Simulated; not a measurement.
The Cm⁺ ion; electrons: [Rn] 5f7 7s2 (5f5/2: 6, 5f7/2: 1). All runs are Dirac and spherical, computed with the in-house radial solver. Wanted, and plotted below: the eigenvalue (eV) of the 7s orbital by 7 methods.

The deepest is PBE (−10.47) and the shallowest exchange-only PBE (−9.766), a spread of 0.708 eV. In order (eV): PBE (−10.47), HCTH/407 (−10.43), XLYP (−10.42), SOGGA (−10.41), RPBE (−10.36), OLYP (−10.09), exchange-only PBE (−9.766).

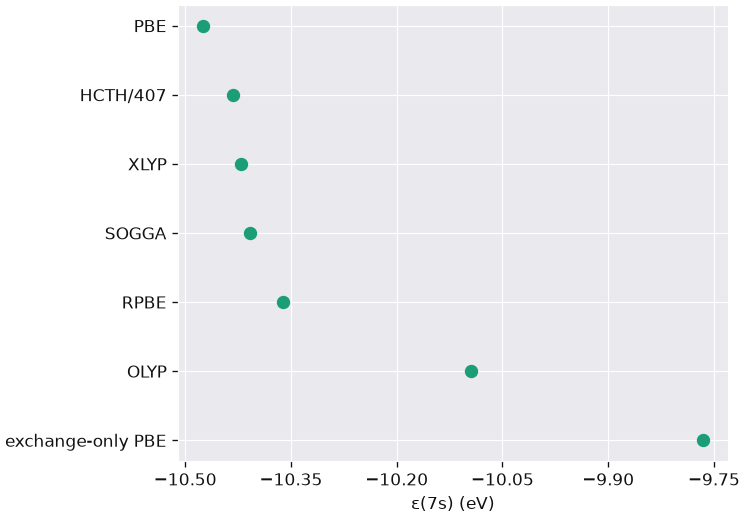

Time and hardware: 7 timed runs behind this took 0.19 to 0.2 s of wall time each (median 0.2 s), on one thread (processor not recorded).
